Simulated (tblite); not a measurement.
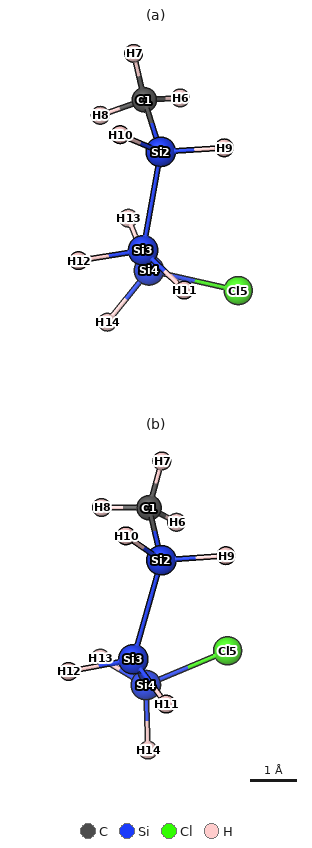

The structure of CH$_{9}$ClSi$_{3}$ before (top) and after (bottom) a relaxation, at one scale.

The picture is a ball-and-stick view, seen from a free direction.

The calculation used tblite 0.8.0, GFN2-xTB geometry optimisation, gas phase. 

> Describe what moved and what it gained.

The energy falls by 10.6 kcal/mol in 147 geometry steps. The largest move after the best rigid fit is that of Cl5, 1.09 Å. Largest moves by element: Cl 1.09 Å, H 0.99 Å, Si 0.22 Å, C 0.11 Å. Among the contacts that change: Si3–Si4 2.215 → 2.320 Å, Si2–Si3 2.242 → 2.328 Å, Si4–Cl5 2.097 → 2.040 Å, C1–Si2 1.847 → 1.900 Å. Bond angles that change, for instance: Si3–Si4–H14 107.1° → 117.7°, H11–Si3–H12 110.9° → 103.2°, Si2–Si3–H12 104.6° → 111.5°. Among other motions, groups turn about Si3–Si4 by about 40°. The run took 0.98 s on 1 thread of Arm Neoverse V2, on a shared host.
